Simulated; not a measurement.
**Run report: CH2ClN, single-point calculation**

System: CH2ClN.
Method: B3LYP/def2-SVPD, RKS, dispersion D3(BJ)-ATM.

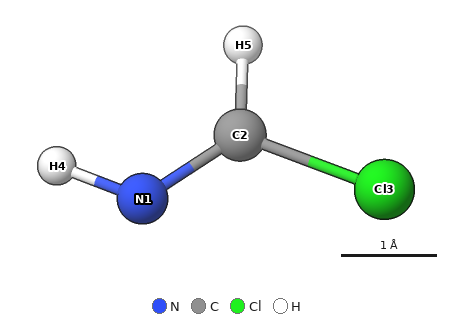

Figure 1. The structure (ball-and-stick view, seen at a tilt; atoms are numbered from 1 in the order of the input). Bond lengths as drawn: C–Cl 1.69 Å, C–H 1.09 Å, C–N 1.26 Å and H–N 1.01 Å.

Input file:
```yaml
crystal:
  periodic: [false, false, false]
  atoms:
    - {symbol: N, position_ang: [-0.319020, 0.589740, 0.150520]}
    - {symbol: C, position_ang: [0.301110, 1.167960, -0.776850]}
    - {symbol: Cl, position_ang: [1.976710, 0.984230, -0.902230]}
    - {symbol: H, position_ang: [-1.326850, 0.692530, 0.200220]}
    - {symbol: H, position_ang: [-0.135850, 1.794940, -1.555010]}
basis:
  gaussian:
    orbitals: def2-SVPD
    ghost_atoms: [{symbol: O, position_ang: [-0.614250, -1.373070, 2.184960]}, {symbol: S, position_ang: [0.333720, -1.390830, 1.095300]}, {symbol: S, position_ang: [-0.215570, -2.465500, -0.396910]}]
hamiltonian: {xc: {name: B3LYP}, dispersion: d3bjatm}
```

Hardware: 1 thread of Intel Xeon @ 2.70GHz, 189 GiB of memory available, shared host.

Launch command:
```bash
dft run run.yaml --threads 1 --pin off --max-ram 2610MiB --events-out events.jsonl --progress --plain --runs-dir runs
```

Output:
```
Functional definition: B3LYP
  name "B3LYP"
  parameter a0 = 0.2
  parameter ax = 0.72
  parameter ac = 0.81
  exchange = (1 - a0 - ax)*slater_x + ax*b88_x + a0*exact_x
  correlation = (1 - ac)*vwn_rpa_c + ac*lyp_c
1292 factors; their error is unknown
mean field evaluation 1: about -15071.5500 eV, gradient 4.8e1 eV
mean field evaluation 2: about -15058.2801 eV, gradient 8.5e1 eV
mean field evaluation 4: about -15076.3372 eV, gradient 6.5e0 eV
mean field evaluation 8: about -15076.4335 eV, gradient 7.7e-2 eV
mean field evaluation 16: about -15076.4805 eV, gradient 3.7e-5 eV
mean field -15076.48053384 eV, -554.0504404130 hartree, gradient 3.7e-5 eV, S^2 0.000000; 0 other end points of the search recorded, 0 dependent functions left out
reference -15076.48080644 eV, -554.0504504311 hartree; 16, 16 occupied and 144, 144 virtual orbitals, 1292 factors
Total energy: -15076.62029473 eV, -554.0555765309 hartree
```

Key numbers:

```json
{"quantity": "outcome", "value": "converged"}
{"quantity": "total energy", "value": "−554.055577 hartree"}
{"quantity": "SCF energy", "value": "−554.050450 hartree"}
{"quantity": "dispersion energy", "value": "−0.005126 hartree"}
{"quantity": "basis functions", "value": "160"}
{"quantity": "SCF solution under orbital rotations", "value": "stable"}
{"quantity": "wall time", "value": "6.6 s"}
{"quantity": "peak memory", "value": "0.28 GiB"}
```
